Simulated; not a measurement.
# BrF2HOSn: single point in a Gaussian basis

The task is a single point in a Gaussian basis, for BrF2HOSn. SMILES: [OH][Sn]([F])([F])[Br].

Program: the Python package of the program. Level of theory: wB97M-V/def2-SVP. These are calculated values, not measurements.

## Step 1: The structure

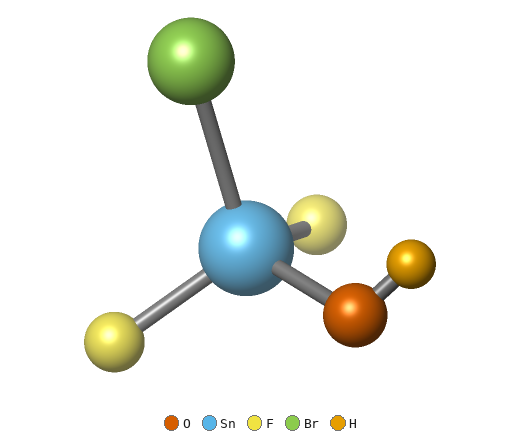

The starting structure, viewed from a chosen angle; oxygen orange, tin blue, fluorine yellow, bromine green, hydrogen amber.

No structure file is read: the coordinates are typed or built in the script.

## Step 2: The script

energy.py

```python
'''Single point of BrF2HOSn.'''

import warnings

import dft as az
import numpy as np

GEOMETRY = '''
O    -0.48040    0.06450    1.56970
Sn   -0.16720   -0.04580   -0.38400
F    -1.74830    0.56240   -1.39770
F     0.28740   -1.88580   -0.83070
Br    1.82830    1.37660   -0.99320
H     0.32230   -0.13590    1.98970
'''

warnings.simplefilter('ignore', az.DeckWarning)

brf2hosn = az.Crystal.molecule()
for line in GEOMETRY.strip().splitlines():
    symbol, *xyz = line.split()
    brf2hosn = brf2hosn.atom(symbol, [float(v) for v in xyz])

calc = (
    brf2hosn.calculation()
    .basis(gaussian='def2-SVP')
    .functional(az.LibraryFunctional('wB97M-V'))
    .forces()
)
res = calc.run(threads=1, pin='off')
summary = res.report

print(f'E = {summary["free_energy_ev"]:.6f} eV = {summary["free_energy_ev"] / 27.211386246:.7f} Ha')
print('converged:', summary['converged'], ' doubts:', summary['published_state_doubts'] or 'none')

symbols = [site.symbol for site in brf2hosn.cartesian_sites]
print('forces (eV/A)')
for symbol, f in zip(symbols, summary['forces_ev_ang']):
    print(f'  {symbol:2s} {f[0]:9.4f} {f[1]:9.4f} {f[2]:9.4f}')

charges = summary['charge_distribution']
print('dipole moment', round(4.803205 * float(np.linalg.norm(charges['dipole_moment_e_ang'])), 3), 'D')
print('Mulliken:', [(s, round(q, 3)) for s, q in zip(symbols, charges['mulliken_charges_e'])])
```

## Step 3: The run

Launch:

```bash
$ python energy.py
```

The program printed:

```text
E = -83355.779564 eV = -3063.2683984 Ha
converged: True  doubts: none
forces (eV/A)
  O    -2.1008    0.4299   -2.0115
  Sn   -0.0184    0.4927   -0.4344
  F     1.2955   -0.6396    0.9015
  F    -0.3685    0.8477    0.1143
  Br   -0.8894   -0.6154    0.1812
  H     2.0815   -0.5153    1.2489
dipole moment 2.139 D
Mulliken: [('O', -0.417), ('Sn', 1.239), ('F', -0.391), ('F', -0.397), ('Br', -0.222), ('H', 0.188)]
```

It took 20 s on 1 thread of Arm Neoverse V2, shared host; peak memory 0.41 GiB.

## Step 4: Size and end state of the run

The report of the run holds:

```
             item         value
SCF cycles in all            19
         orbitals           105
total energy (eV)  -83355.77956
```

## Step 5: What came out

| quantity | value |
| --- | --- |
| total energy | -83355.7796 eV |
| largest force | 2.940 eV/Å |
| dipole moment | 2.14 D |

Forces reach 2.94 eV/Å, so the atoms aren't at rest. Caveats:
- The geometry is a force-field or estimated start, not a minimum of this method, and the basis set is short of its limit.
- def2 sets replace the cores of elements past krypton by effective core potentials.
